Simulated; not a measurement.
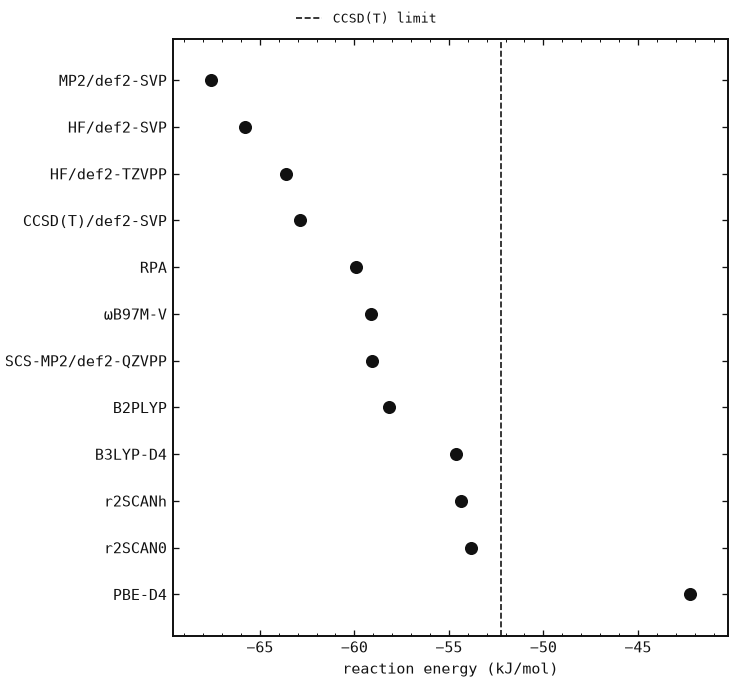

Electronic reaction energy of CH₉AlSiSn ([CH3][SnH]([AlH2])[SiH3]) + AlNH₄ ([NH2][AlH2]) → Al₂NH₅ ([AlH2][NH][AlH2]) + CH₈SiSn ([CH3][SnH2][SiH3]) (SMILES in brackets) at several levels (functionals in def2-TZVPP unless a basis is named), isolated molecules at PBE0-D4 triple-zeta geometries, minima by their frequencies, no zero-point or thermal terms. The line is frozen-core CCSD(T) at the basis limit (MP2 extrapolated from triple and quadruple zeta, plus CCSD(T) less MP2 in a smaller set). RPA and B2PLYP hold a correlation term that converges slowly with the basis, so part of the distance to the limit is basis error. No dispersion term is added to B2PLYP, r2SCANh and r2SCAN0. The distance of MP2/def2-SVP, HF/def2-SVP, CCSD(T)/def2-SVP and SCS-MP2/def2-QZVPP to the limit includes basis error. Core potentials past Kr. The limit lies 6.0 kJ/mol from CCSD(T)/def2-TZVPP, so the line itself is uncertain by a part of that.

Which level comes closest to the line (CCSD(T) limit), and which misses most?

Answer. Closest r2SCAN0 (−53.8 kJ/mol), against −52.3 kJ/mol; farthest MP2/def2-SVP (−67.6 kJ/mol).

What do zero-point energy and temperature add?

Answer. Zero-point change −6.6 kJ/mol; at 298.15 K and 1 bar the CCSD(T) limit plus thermal terms gives an enthalpy of reaction of −61.6 and a free energy of −56.4 kJ/mol (harmonic PBE0-D4 modes, ideal gas).

Known limits of this run: outer-core shells are correlated without core-valence functions, which makes the correlated values less sure; spin-orbit coupling is left out, and with Sn it can shift these values.
